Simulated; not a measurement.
# C2H6CuO2P: relaxing the atoms, batch in weak fields and harmonic vibrations

The task, for C2H6CuO2P: 6 runs in a chain (relaxing the atoms, batch in weak fields and harmonic vibrations).

Method: DFT B3LYP, Gaussian basis def2-svp, and further levels as typed in the inputs.

### Step 1. Starting point

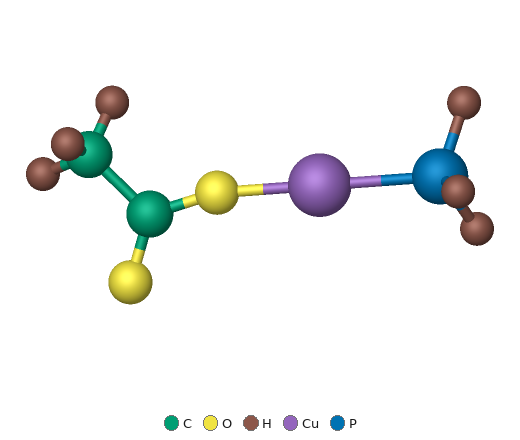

Start, viewed face on; carbon teal, oxygen yellow, hydrogen brown, copper purple, phosphorus blue.

Coordinates:

```xyz
12

C     0.0000    0.0000    0.0000
O     1.1169    0.0000    0.5939
O    -1.1169    0.0000    0.5939
C     0.0000    0.0000   -1.5100
H     0.8811   -0.5286   -1.8739
H    -0.8983   -0.4987   -1.8739
H     0.0173    1.0273   -1.8739
Cu    2.4982    0.0000    1.8094
P     4.1198    0.0000    3.2364
H     3.7891   -0.8333    4.3247
H     5.2919   -0.4801    2.6169
H     4.3384    1.3134    3.7004
```

### Step 2. Relaxing the atoms: C2H6CuO2P

input.yaml

```yaml
relax:
  f_tol: 0.001
  max_steps: 200
crystal:
  periodic: [false, false, false]
  atoms:
    - { symbol: C, position_ang: [0.0, 0.0, 0.0] }
    - { symbol: O, position_ang: [1.11693, 0.0, 0.59388] }
    - { symbol: O, position_ang: [-1.11693, 0.0, 0.59388] }
    - { symbol: C, position_ang: [0.0, 0.0, -1.51] }
    - { symbol: H, position_ang: [0.88106, -0.52863, -1.87385] }
    - { symbol: H, position_ang: [-0.89834, -0.4987, -1.87385] }
    - { symbol: H, position_ang: [0.01729, 1.02733, -1.87385] }
    - { symbol: Cu, position_ang: [2.49824, 0.0, 1.80944] }
    - { symbol: P, position_ang: [4.11978, 0.0, 3.23639] }
    - { symbol: H, position_ang: [3.78907, -0.8333, 4.32466] }
    - { symbol: H, position_ang: [5.2919, -0.48008, 2.6169] }
    - { symbol: H, position_ang: [4.33839, 1.31338, 3.70043] }
basis:
  gaussian: { orbitals: def2-svp }
hamiltonian:
  xc: { name: B3LYP }
```

The run is started by

```sh
$ dft run input.yaml --threads 6 --pin off --max-ram 10240MiB --backend cpu --events-out ev --progress --plain --runs-dir out
```

Standard output:

```text
Warning: RAYON_NUM_THREADS=6 ignored (pool sized by the plan → 6); use --threads N
The last accepted step is kept in <dir> (removed where the run ends without a failure and the disk answers)
Engine: dft, aarch64-unknown-linux-gnu
Functional definition: B3LYP
  parameter a0 = 0.2
  parameter ax = 0.72
  parameter ac = 0.81
  exchange = (1 - a0 - ax)*slater_x + ax*b88_x + a0*exact_x
  correlation = (1 - ac)*vwn_rpa_c + ac*lyp_c
1498 factors; integrals over basis functions are off by at most 3.6e-4 eV
mean field evaluation 1: about -60172.7829 eV, gradient 7.7e1 eV
mean field evaluation 2: about -59932.9719 eV, gradient 3.4e2 eV
mean field evaluation 4: about -60183.2472 eV, gradient 2.3e1 eV
mean field evaluation 8: about -60184.0053 eV, gradient 3.5e-1 eV
mean field evaluation 16: about -60184.0728 eV, gradient 4.9e-4 eV
mean field -60184.07279063 eV, -2211.7238808260 hartree, gradient 2.3e-5 eV, S^2 0.000000; 0 other end points of the search recorded, 0 dependent functions left out
the calculation of the forces begins
reference -60184.07309130 eV, -2211.7238918754 hartree; 39, 39 occupied and 96, 96 virtual orbitals, 1498 factors
relax step   1: F+E_penalty+E_count = -60184.07279063 eV  Δ(F+E_penalty+E_count) = +0.000e0 eV  max|allowed force component| = 4.337e0 eV/Å  Δτ_max = 0.0000 Å  (31 SCF iters, accepted)
these checks for a lower state are left out or cut short: starts, cluster_reference, orbital_swaps, neighbouring_geometries, increment
1498 factors; integrals over basis functions are off by at most 3.7e-4 eV
mean field -60184.45707211 eV, -2211.7380029097 hartree, gradient 1.8e-5 eV, S^2 0.000000; 0 other end points of the search recorded, 0 dependent functions left out
the calculation of the forces begins
reference -60184.45737039 eV, -2211.7380138713 hartree; 39, 39 occupied and 96, 96 virtual orbitals, 1498 factors
relax step   2: F+E_penalty+E_count = -60184.45707211 eV  Δ(F+E_penalty+E_count) = -3.843e-1 eV  max|allowed force component| = 2.241e0 eV/Å  Δτ_max = 0.1935 Å  (33 SCF iters, accepted)
these checks for a lower state are left out or cut short: starts, cluster_reference, orbital_swaps, neighbouring_geometries, increment
1498 factors; integrals over basis functions are off by at most 3.9e-4 eV
mean field evaluation 32: about -60184.4976 eV, gradient 5.9e-4 eV
mean field -60184.49763004 eV, -2211.7394933864 hartree, gradient 1.4e-5 eV, S^2 0.000000; 0 other end points of the search recorded, 0 dependent functions left out
the calculation of the forces begins
reference -60184.49792806 eV, -2211.7395043384 hartree; 39, 39 occupied and 96, 96 virtual orbitals, 1498 factors
relax step   3: F+E_penalty+E_count = -60184.49763004 eV  Δ(F+E_penalty+E_count) = -4.056e-2 eV  max|allowed force component| = 7.394e-1 eV/Å  Δτ_max = 0.0519 Å  (34 SCF iters, accepted)
[... from here on, the SCF cycles and remarks between the steps are left out ...]
relax step   4: F+E_penalty+E_count = -60184.54449978 eV  Δ(F+E_penalty+E_count) = -4.687e-2 eV  max|allowed force component| = 5.853e-1 eV/Å  Δτ_max = 0.0740 Å  (34 SCF iters, accepted)
relax step   5: F+E_penalty+E_count = -60184.57418361 eV  Δ(F+E_penalty+E_count) = -2.968e-2 eV  max|allowed force component| = 6.281e-1 eV/Å  Δτ_max = 0.0805 Å  (34 SCF iters, accepted)
relax step   6: F+E_penalty+E_count = -60184.64847337 eV  Δ(F+E_penalty+E_count) = -7.429e-2 eV  max|allowed force component| = 5.173e-1 eV/Å  Δτ_max = 0.1949 Å  (32 SCF iters, accepted)
relax step   7: F+E_penalty+E_count = -60184.69361219 eV  Δ(F+E_penalty+E_count) = -4.514e-2 eV  max|allowed force component| = 9.859e-1 eV/Å  Δτ_max = 0.1970 Å  (33 SCF iters, accepted)
relax step   8: F+E_penalty+E_count = -60184.72950708 eV  Δ(F+E_penalty+E_count) = -3.589e-2 eV  max|allowed force component| = 7.216e-1 eV/Å  Δτ_max = 0.0955 Å  (33 SCF iters, accepted)
relax step   9: F+E_penalty+E_count = -60184.77414223 eV  Δ(F+E_penalty+E_count) = -4.464e-2 eV  max|allowed force component| = 4.099e-1 eV/Å  Δτ_max = 0.1950 Å  (33 SCF iters, accepted)
relax step  10: F+E_penalty+E_count = -60184.82265919 eV  Δ(F+E_penalty+E_count) = -4.852e-2 eV  max|allowed force component| = 4.943e-1 eV/Å  Δτ_max = 0.1962 Å  (33 SCF iters, accepted)
relax step  11: F+E_penalty+E_count = -60184.87089683 eV  Δ(F+E_penalty+E_count) = -4.824e-2 eV  max|allowed force component| = 7.300e-1 eV/Å  Δτ_max = 0.1963 Å  (33 SCF iters, accepted)
relax step  12: F+E_penalty+E_count = -60184.91329509 eV  Δ(F+E_penalty+E_count) = -4.240e-2 eV  max|allowed force component| = 8.367e-1 eV/Å  Δτ_max = 0.1946 Å  (34 SCF iters, accepted)
relax step  13: F+E_penalty+E_count = -60184.96127633 eV  Δ(F+E_penalty+E_count) = -4.798e-2 eV  max|allowed force component| = 8.128e-1 eV/Å  Δτ_max = 0.1960 Å  (34 SCF iters, accepted)
relax step  14: F+E_penalty+E_count = -60184.99021704 eV  Δ(F+E_penalty+E_count) = -2.894e-2 eV  max|allowed force component| = 4.527e-1 eV/Å  Δτ_max = 0.0438 Å  (34 SCF iters, accepted)
relax step  15: F+E_penalty+E_count = -60185.00476420 eV  Δ(F+E_penalty+E_count) = -1.455e-2 eV  max|allowed force component| = 6.685e-1 eV/Å  Δτ_max = 0.1978 Å  (33 SCF iters, accepted)
relax step  16: F+E_penalty+E_count = -60185.01878692 eV  Δ(F+E_penalty+E_count) = -1.402e-2 eV  max|allowed force component| = 3.506e-1 eV/Å  Δτ_max = 0.0755 Å  (33 SCF iters, accepted)
relax step  17: F+E_penalty+E_count = -60185.02078876 eV  Δ(F+E_penalty+E_count) = -2.002e-3 eV  max|allowed force component| = 6.942e-2 eV/Å  Δτ_max = 0.0168 Å  (35 SCF iters, accepted)
relax step  18: F+E_penalty+E_count = -60185.02118156 eV  Δ(F+E_penalty+E_count) = -3.928e-4 eV  max|allowed force component| = 3.983e-3 eV/Å  Δτ_max = 0.0209 Å  (35 SCF iters, accepted)
relax step  19: F+E_penalty+E_count = -60185.02121166 eV  Δ(F+E_penalty+E_count) = -3.011e-5 eV  max|allowed force component| = 2.048e-3 eV/Å  Δτ_max = 0.0074 Å  (27 SCF iters, accepted)
relax step  20: F+E_penalty+E_count = -60185.02121514 eV  Δ(F+E_penalty+E_count) = -3.477e-6 eV  max|allowed force component| = 3.190e-3 eV/Å  Δτ_max = 0.0066 Å  (26 SCF iters, accepted)
relax step  21: F+E_penalty+E_count = -60185.02121726 eV  Δ(F+E_penalty+E_count) = -2.122e-6 eV  max|allowed force component| = 4.129e-3 eV/Å  Δτ_max = 0.0011 Å  (23 SCF iters, accepted)
relax step  22: F+E_penalty+E_count = -60185.02122103 eV  Δ(F+E_penalty+E_count) = -3.768e-6 eV  max|allowed force component| = 1.179e-3 eV/Å  Δτ_max = 0.0038 Å  (25 SCF iters, accepted)
relax step  23: F+E_penalty+E_count = -60185.02122899 eV  Δ(F+E_penalty+E_count) = -7.966e-6 eV  max|allowed force component| = 6.483e-3 eV/Å  Δτ_max = 0.0159 Å  (34 SCF iters, accepted)
relax step  24: F+E_penalty+E_count = -60185.02123421 eV  Δ(F+E_penalty+E_count) = -5.212e-6 eV  max|allowed force component| = 1.575e-2 eV/Å  Δτ_max = 0.0131 Å  (34 SCF iters, accepted)
relax step  25: F+E_penalty+E_count = -60185.02123966 eV  Δ(F+E_penalty+E_count) = -5.458e-6 eV  max|allowed force component| = 1.538e-2 eV/Å  Δτ_max = 0.0041 Å  (27 SCF iters, accepted)
relax step  26: F+E_penalty+E_count = -60185.02124691 eV  Δ(F+E_penalty+E_count) = -7.248e-6 eV  max|allowed force component| = 1.227e-2 eV/Å  Δτ_max = 0.0067 Å  (27 SCF iters, accepted)
relax step  27: F+E_penalty+E_count = -60185.02125268 eV  Δ(F+E_penalty+E_count) = -5.763e-6 eV  max|allowed force component| = 1.282e-2 eV/Å  Δτ_max = 0.0095 Å  (34 SCF iters, accepted)
relax step  28: F+E_penalty+E_count = -60185.02126005 eV  Δ(F+E_penalty+E_count) = -7.376e-6 eV  max|allowed force component| = 1.457e-2 eV/Å  Δτ_max = 0.0144 Å  (34 SCF iters, accepted)
relax step  29: F+E_penalty+E_count = -60185.02126322 eV  Δ(F+E_penalty+E_count) = -3.166e-6 eV  max|allowed force component| = 2.324e-2 eV/Å  Δτ_max = 0.0145 Å  (34 SCF iters, accepted)
relax step  30: F+E_penalty+E_count = -60185.02126731 eV  Δ(F+E_penalty+E_count) = -4.097e-6 eV  max|allowed force component| = 2.040e-2 eV/Å  Δτ_max = 0.0026 Å  (26 SCF iters, accepted)
relax step  31: F+E_penalty+E_count = -60185.02127332 eV  Δ(F+E_penalty+E_count) = -6.005e-6 eV  max|allowed force component| = 7.417e-3 eV/Å  Δτ_max = 0.0022 Å  (26 SCF iters, accepted)
relax step  32: F+E_penalty+E_count = -60185.02127988 eV  Δ(F+E_penalty+E_count) = -6.564e-6 eV  max|allowed force component| = 4.072e-3 eV/Å  Δτ_max = 0.0073 Å  (27 SCF iters, accepted)
relax step  33: F+E_penalty+E_count = -60185.02128795 eV  Δ(F+E_penalty+E_count) = -8.066e-6 eV  max|allowed force component| = 2.161e-2 eV/Å  Δτ_max = 0.0294 Å  (33 SCF iters, accepted)
relax step  34: F+E_penalty+E_count = -60185.02129368 eV  Δ(F+E_penalty+E_count) = -5.731e-6 eV  max|allowed force component| = 1.206e-2 eV/Å  Δτ_max = 0.0006 Å  (22 SCF iters, accepted)
relax step  35: F+E_penalty+E_count = -60185.02129049 eV  Δ(F+E_penalty+E_count) = +3.196e-6 eV  max|allowed force component| = 5.467e-3 eV/Å  Δτ_max = 0.0025 Å  (26 SCF iters, rejected (line search))
relax step  36: F+E_penalty+E_count = -60185.02129763 eV  Δ(F+E_penalty+E_count) = -3.947e-6 eV  max|allowed force component| = 3.716e-3 eV/Å  Δτ_max = 0.0012 Å  (23 SCF iters, accepted)
relax step  37: F+E_penalty+E_count = -60185.02130001 eV  Δ(F+E_penalty+E_count) = -2.379e-6 eV  max|allowed force component| = 1.053e-2 eV/Å  Δτ_max = 0.0112 Å  (34 SCF iters, accepted)
relax step  38: F+E_penalty+E_count = -60185.02130375 eV  Δ(F+E_penalty+E_count) = -3.740e-6 eV  max|allowed force component| = 1.540e-2 eV/Å  Δτ_max = 0.0191 Å  (33 SCF iters, accepted)
relax step  39: F+E_penalty+E_count = -60185.02130706 eV  Δ(F+E_penalty+E_count) = -3.309e-6 eV  max|allowed force component| = 6.431e-3 eV/Å  Δτ_max = 0.0052 Å  (26 SCF iters, accepted)
relax step  40: F+E_penalty+E_count = -60185.02130874 eV  Δ(F+E_penalty+E_count) = -1.689e-6 eV  max|allowed force component| = 3.367e-3 eV/Å  Δτ_max = 0.0036 Å  (26 SCF iters, accepted)
relax step  41: F+E_penalty+E_count = -60185.02131091 eV  Δ(F+E_penalty+E_count) = -2.165e-6 eV  max|allowed force component| = 2.841e-3 eV/Å  Δτ_max = 0.0095 Å  (34 SCF iters, accepted)
relax step  42: F+E_penalty+E_count = -60185.02131217 eV  Δ(F+E_penalty+E_count) = -1.255e-6 eV  max|allowed force component| = 4.579e-3 eV/Å  Δτ_max = 0.0131 Å  (34 SCF iters, accepted)
relax step  43: F+E_penalty+E_count = -60185.02131267 eV  Δ(F+E_penalty+E_count) = -5.052e-7 eV  max|allowed force component| = 5.262e-3 eV/Å  Δτ_max = 0.0006 Å  (22 SCF iters, accepted)
relax step  44: F+E_penalty+E_count = -60185.02131423 eV  Δ(F+E_penalty+E_count) = -1.557e-6 eV  max|allowed force component| = 2.467e-3 eV/Å  Δτ_max = 0.0034 Å  (26 SCF iters, accepted)
relax step  45: F+E_penalty+E_count = -60185.02131538 eV  Δ(F+E_penalty+E_count) = -1.154e-6 eV  max|allowed force component| = 2.338e-3 eV/Å  Δτ_max = 0.0079 Å  (27 SCF iters, accepted)
relax step  46: F+E_penalty+E_count = -60185.02131616 eV  Δ(F+E_penalty+E_count) = -7.769e-7 eV  max|allowed force component| = 4.744e-3 eV/Å  Δτ_max = 0.0107 Å  (34 SCF iters, accepted)
relax step  47: F+E_penalty+E_count = -60185.02131670 eV  Δ(F+E_penalty+E_count) = -5.390e-7 eV  max|allowed force component| = 2.556e-3 eV/Å  Δτ_max = 0.0003 Å  (21 SCF iters, accepted)
relax step  48: F+E_penalty+E_count = -60185.02131777 eV  Δ(F+E_penalty+E_count) = -1.072e-6 eV  max|allowed force component| = 1.181e-3 eV/Å  Δτ_max = 0.0017 Å  (22 SCF iters, accepted)
relax step  49: F+E_penalty+E_count = -60185.02131812 eV  Δ(F+E_penalty+E_count) = -3.504e-7 eV  max|allowed force component| = 1.626e-3 eV/Å  Δτ_max = 0.0046 Å  (26 SCF iters, accepted)
relax step  50: F+E_penalty+E_count = -60185.02131719 eV  Δ(F+E_penalty+E_count) = +9.332e-7 eV  max|allowed force component| = 4.100e-3 eV/Å  Δτ_max = 0.0073 Å  (27 SCF iters, rejected (line search))
relax step  51: F+E_penalty+E_count = -60185.02131833 eV  Δ(F+E_penalty+E_count) = -2.097e-7 eV  max|allowed force component| = 1.265e-3 eV/Å  Δτ_max = 0.0032 Å  (26 SCF iters, accepted)
relax step  52: F+E_penalty+E_count = -60185.02131839 eV  Δ(F+E_penalty+E_count) = -5.760e-8 eV  max|allowed force component| = 1.141e-3 eV/Å  Δτ_max = 0.0003 Å  (21 SCF iters, accepted)
these checks for a lower state are left out or cut short: starts, cluster_reference, orbital_swaps, neighbouring_geometries, increment
1498 factors; integrals over basis functions are off by at most 3.2e-4 eV
mean field -60185.02131846 eV, -2211.7587385808 hartree, gradient 3.2e-5 eV, S^2 0.000000; 0 other end points of the search recorded, 0 dependent functions left out
the calculation of the forces begins
reference -60185.02162812 eV, -2211.7587499607 hartree; 39, 39 occupied and 96, 96 virtual orbitals, 1498 factors
relax step  53: F+E_penalty+E_count = -60185.02131846 eV  Δ(F+E_penalty+E_count) = -7.329e-8 eV  max|allowed force component| = 7.724e-4 eV/Å  Δτ_max = 0.0009 Å  (22 SCF iters, accepted)
1498 factors; integrals over basis functions are off by at most 3.2e-4 eV
mean field evaluation 352: about -60184.9383 eV, gradient 2.6e0 eV
mean field -60185.02131846 eV, -2211.7587385808 hartree, gradient 3.2e-5 eV, S^2 0.000000; 1 other end points of the search recorded, 0 dependent functions left out
the calculation of the forces begins
reference -60185.02162812 eV, -2211.7587499607 hartree; 39, 39 occupied and 96, 96 virtual orbitals, 1498 factors
Total energy: -60185.02162812 eV, -2211.7587499607 hartree
Atom 0 at     0.749392    -0.006106    -0.247403 Å, force    -0.000108     0.000288     0.000682 eV/Å
Atom 1 at     1.969535     0.260037    -0.466065 Å, force    -0.000523    -0.000326     0.000159 eV/Å
Atom 2 at     0.342331    -0.275406     0.919910 Å, force     0.000536     0.000014    -0.000772 eV/Å
Atom 3 at    -0.224441     0.000120    -1.407063 Å, force     0.000177    -0.000064    -0.000251 eV/Å
Atom 4 at     0.101123    -0.733378    -2.161123 Å, force    -0.000143     0.000059     0.000060 eV/Å
Atom 5 at    -1.242185    -0.235290    -1.071816 Å, force     0.000032     0.000008    -0.000022 eV/Å
Atom 6 at    -0.207398     0.987425    -1.894166 Å, force    -0.000002    -0.000078     0.000088 eV/Å
Atom 7 at     2.314408    -0.012299     1.565085 Å, force     0.000002     0.000174     0.000054 eV/Å
Atom 8 at     3.715714    -0.010522     3.221420 Å, force     0.000041    -0.000084    -0.000104 eV/Å
Atom 9 at     3.453737    -0.760485     4.400512 Å, force    -0.000046    -0.000020     0.000088 eV/Å
Atom 10 at     5.056834    -0.441372     3.031073 Å, force     0.000073     0.000018     0.000036 eV/Å
Atom 11 at     4.008338     1.227274     3.853667 Å, force    -0.000040     0.000012    -0.000016 eV/Å
Dipole moment:     0.672850     0.007204     0.768289 e Å
```

It took 3.3 min on 6 threads of Arm Neoverse N1, shared host; peak memory 0.39 GiB.

Step by step:

| step | E - E(step 1) (eV) | largest force component (eV/Å) |
| --- | --- | --- |
| 1 | 0.0000 | 4.3366 |
| 2 | -0.3843 | 2.2406 |
| 3 | -0.4248 | 0.7394 |
| 4 | -0.4717 | 0.5853 |
| 5 | -0.5014 | 0.6281 |
| 6 | -0.5757 | 0.5173 |
| 7 | -0.6208 | 0.9859 |
| 8 | -0.6567 | 0.7216 |
| 9 | -0.7014 | 0.4099 |
| 10 | -0.7499 | 0.4943 |
| 11 | -0.7981 | 0.7300 |
| 12 | -0.8405 | 0.8367 |
| 13 | -0.8885 | 0.8128 |
| 14 | -0.9174 | 0.4527 |
| 15 | -0.9320 | 0.6685 |
| 16 | -0.9460 | 0.3506 |
| 17 | -0.9480 | 0.0694 |
| 18 | -0.9484 | 0.0040 |
| 19 | -0.9484 | 0.0020 |
| 20 | -0.9484 | 0.0032 |
| 21 | -0.9484 | 0.0041 |
| 22 | -0.9484 | 0.0012 |
| 23 | -0.9484 | 0.0065 |
| 24 | -0.9484 | 0.0157 |
| 25 | -0.9484 | 0.0154 |
| 26 | -0.9485 | 0.0123 |
| 27 | -0.9485 | 0.0128 |
| 28 | -0.9485 | 0.0146 |
| 29 | -0.9485 | 0.0232 |
| 30 | -0.9485 | 0.0204 |
| 31 | -0.9485 | 0.0074 |
| 32 | -0.9485 | 0.0041 |
| 33 | -0.9485 | 0.0216 |
| 34 | -0.9485 | 0.0121 |
| 35 | -0.9485 | 0.0055 |
| 36 | -0.9485 | 0.0037 |
| 37 | -0.9485 | 0.0105 |
| 38 | -0.9485 | 0.0154 |
| 39 | -0.9485 | 0.0064 |
| 40 | -0.9485 | 0.0034 |
| 41 | -0.9485 | 0.0028 |
| 42 | -0.9485 | 0.0046 |
| 43 | -0.9485 | 0.0053 |
| 44 | -0.9485 | 0.0025 |
| 45 | -0.9485 | 0.0023 |
| 46 | -0.9485 | 0.0047 |
| 47 | -0.9485 | 0.0026 |
| 48 | -0.9485 | 0.0012 |
| 49 | -0.9485 | 0.0016 |
| 50 | -0.9485 | 0.0041 |
| 51 | -0.9485 | 0.0013 |
| 52 | -0.9485 | 0.0011 |
| 53 | -0.9485 | 0.0008 |

Step 1 is the start. Steps 35, 50 were tried and not accepted.

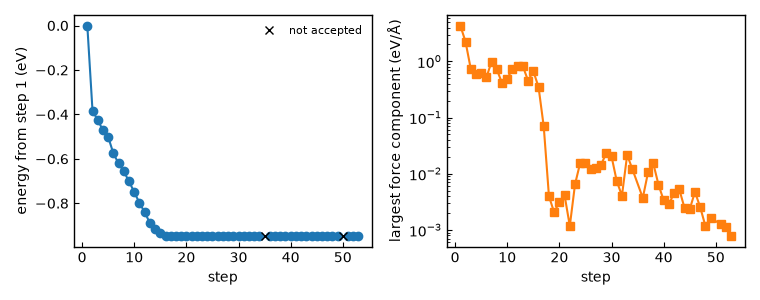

Energy and largest force along the relaxation.

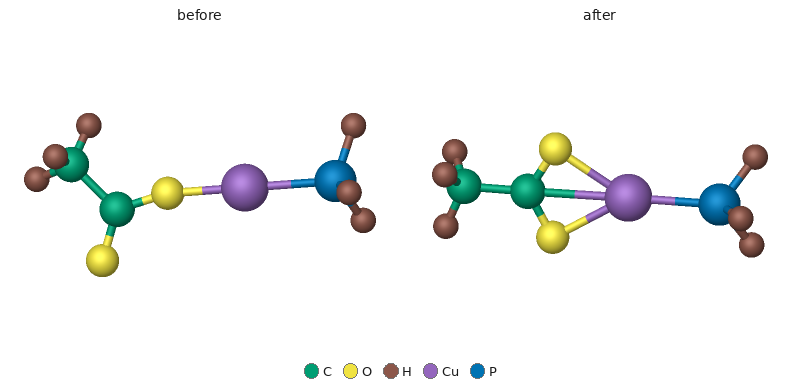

Before and after, at one scale.

Before: Bond lengths: C1–O2 1.265 Å, C1–O3 1.265 Å, C1–C4 1.510 Å, C4–H5 1.090 Å, C4–H6 1.090 Å, C4–H7 1.090 Å, O2–Cu8 1.840 Å, Cu8–P9 2.160 Å, P9–H10 1.410 Å, P9–H11 1.410 Å, P9–H12 1.410 Å. Angles (14 of 17 angles, heavy atoms first): C1–O2–Cu8 166.7°, O2–C1–O3 124.0°, O2–C1–C4 118.0°, O3–C1–C4 118.0°, O2–Cu8–P9 180.0°, C1–C4–H5 109.5°, C1–C4–H6 109.5°, C1–C4–H7 109.5°, Cu8–P9–H10 109.5°, Cu8–P9–H11 109.5°, Cu8–P9–H12 109.5°, H5–C4–H6 109.4°, H5–C4–H7 109.4°, H6–C4–H7 109.4°.

After: Bond lengths: C1–O2 1.268 Å, C1–O3 1.265 Å, C1–C4 1.514 Å, C4–H5 1.101 Å, C4–H6 1.097 Å, C4–H7 1.101 Å, O2–Cu8 2.078 Å, O3–Cu8 2.092 Å, Cu8–P9 2.170 Å, P9–H10 1.422 Å, P9–H11 1.421 Å, P9–H12 1.420 Å. Angles (14 of 20 angles, heavy atoms first): C1–O2–Cu8 87.9°, O2–C1–O3 120.9°, O2–C1–C4 119.1°, O3–C1–C4 120.0°, C1–O3–Cu8 87.4°, O2–Cu8–O3 63.8°, O2–Cu8–P9 148.6°, O3–Cu8–P9 147.6°, C1–C4–H5 109.4°, C1–C4–H6 111.2°, C1–C4–H7 109.4°, Cu8–P9–H10 120.9°, Cu8–P9–H11 120.5°, Cu8–P9–H12 118.3°.

### Step 3. Batch in weak fields

It takes final geometries of earlier steps.

input.yaml

```yaml
hamiltonian:
  xc: { name: B3LYP }
batch:
  members: [f0p.yaml, f0m.yaml, f1p.yaml, f1m.yaml, f2p.yaml, f2m.yaml]
output:
  forces: true
scf:
  lower_state_search: "off"
# f0m.yaml, one of 6 members:
crystal:
  periodic: [false, false, false]
  atoms:
    - { symbol: C, position_ang: [0.7493922, -0.00610568, -0.24740341] }
    - { symbol: O, position_ang: [1.96953462, 0.26003748, -0.46606462] }
    - { symbol: O, position_ang: [0.34233142, -0.27540606, 0.91990977] }
    - { symbol: C, position_ang: [-0.2244405, 0.00012035, -1.40706293] }
    - { symbol: H, position_ang: [0.10112285, -0.73337795, -2.16112343] }
    - { symbol: H, position_ang: [-1.24218463, -0.23528984, -1.0718161] }
    - { symbol: H, position_ang: [-0.20739778, 0.98742508, -1.89416601] }
    - { symbol: Cu, position_ang: [2.31440752, -0.01229887, 1.56508457] }
    - { symbol: P, position_ang: [3.71571442, -0.01052194, 3.22142016] }
    - { symbol: H, position_ang: [3.45373727, -0.76048479, 4.400512] }
    - { symbol: H, position_ang: [5.05683442, -0.44137224, 3.03107334] }
    - { symbol: H, position_ang: [4.00833819, 1.22727445, 3.85366666] }
basis:
  gaussian:
    orbitals: def2-svp
    point_charges:
      - { charge: 2.500062, position_ang: [61.669782, 0.0, 0.812002] }
      - { charge: -2.500062, position_ang: [-58.330218, 0.0, 0.812002] }
```

Standard output (excerpt; [...] marks lines left out):

```text
Warning: RAYON_NUM_THREADS=6 ignored (pool sized by the plan → 6); use --threads N
[...]
[... 1 set-up line as earlier in the session ...]
[...]
Member 3: Total energy: -60185.02152698 eV, -2211.7587462436 hartree
Member 3: Atom 0 at     0.749392    -0.006106    -0.247403 Å, force    -0.004694    -0.005343     0.004857 eV/Å
Member 3: Atom 1 at     1.969535     0.260037    -0.466065 Å, force     0.002695     0.008767    -0.000603 eV/Å
[...]
Member 4: Atom 9 at     3.453737    -0.760485     4.400512 Å, force    -0.002514     0.000651    -0.004720 eV/Å
Member 4: Atom 10 at     5.056834    -0.441372     3.031073 Å, force    -0.001090     0.000390    -0.002166 eV/Å
Member 4: Atom 11 at     4.008338     1.227274     3.853667 Å, force    -0.001543    -0.000356    -0.002862 eV/Å
Member 4: Dipole moment:     0.677663     0.006917     0.785226 e Å
Member 4: Checks for a lower state left out: stability, starts, cluster_reference, orbital_swaps, neighbouring_geometries, increment
```

Run time: 13 s. Hardware: 6 threads of Arm Neoverse N1, shared host; peak memory 1.3 GiB.

[end of part 1 of 3]
